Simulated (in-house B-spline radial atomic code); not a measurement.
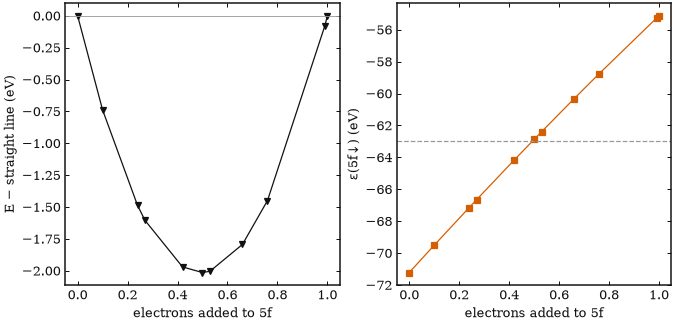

Theory: scalar-relativistic (spin-free one-electron X2C) TPSS, spin-polarised, spherical fractional occupations, Fermi nucleus, basis-set limit (computed with an in-house B-spline radial code). The occupation of the 5f shell is varied from Ds⁺ ([Rn] 5f13 6d9 7s1 (high spin)) to Ds ([Rn] 5f14 6d9 7s1 (high spin)), with spherical fractional occupations. The plot shows the total energy less the straight line between the end points, and the eigenvalue of 5f↓ (the dashed line is minus the energy to take the whole electron out).

What does the shape say about the method?

Answer. The curve is convex (below the straight line), with the largest deviation among the points computed, −2.01 eV, at 0.5. The end points differ by 63.0 eV, the energy to take the electron out. The eigenvalue, which is the slope of the energy (Janak's theorem), moves from −71.2 eV at 0 to −55.1 eV at 1; for a straight line it would stay constant, and a parabola would sag by an eighth of this change, scaled to a whole electron, 2.01 eV. Convexity is the mark of the delocalisation error, which puts fractional charges too low; for p, d and f shells the spherical spreading of the fraction adds to it. The shell lies under occupied ones, so the straight line is a guide here rather than an exact condition.

Timing: 11 timed runs behind this took 0.36 to 0.46 s of wall time each (median 0.38 s), on one thread (processor not recorded).
